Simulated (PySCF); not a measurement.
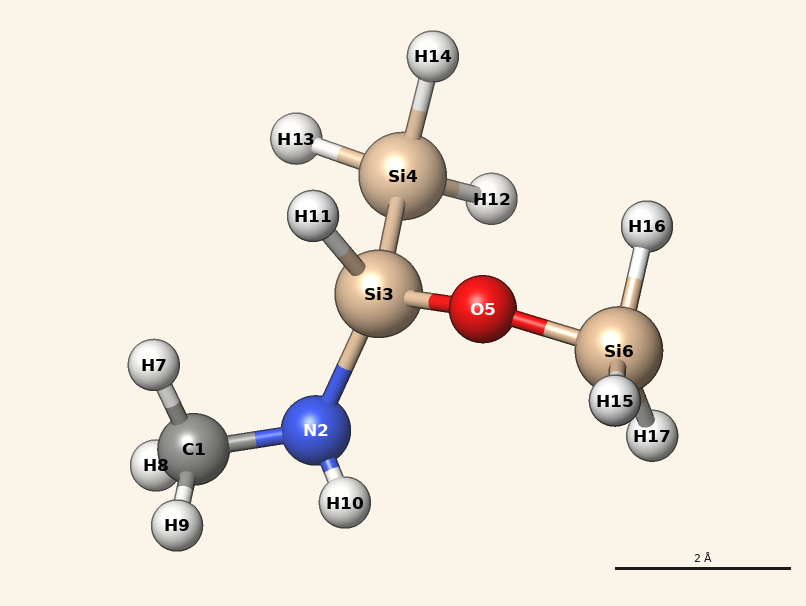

Atoms carry their numbers in the input. Geometry: a frame of a GFN2-xTB molecular-dynamics simulation, not a minimum.

Estimate the angles C1–N2–H10, N2–C1–H9, N2–Si3–Si4, N2–Si3–O5, N2–Si3–H11, Si3–N2–H10, Si3–Si4–H12, Si3–Si4–H14, Si4–Si3–H11, O5–Si3–H11, O5–Si6–H15, O5–Si6–H17.

```csv
angle,degrees
C1–N2–H10,102.3
N2–C1–H9,108.1
N2–Si3–Si4,109.7
N2–Si3–O5,114.9
N2–Si3–H11,121.4
Si3–N2–H10,124.3
Si3–Si4–H12,122.3
Si3–Si4–H14,109.9
Si4–Si3–H11,102.3
O5–Si3–H11,87.2
O5–Si6–H15,101.9
O5–Si6–H17,107.1
```

Cost: the PBE0/pcSseg-1 NMR shielding run behind this (17 atoms in its input) took 63 s of wall time on one thread (processor not recorded).
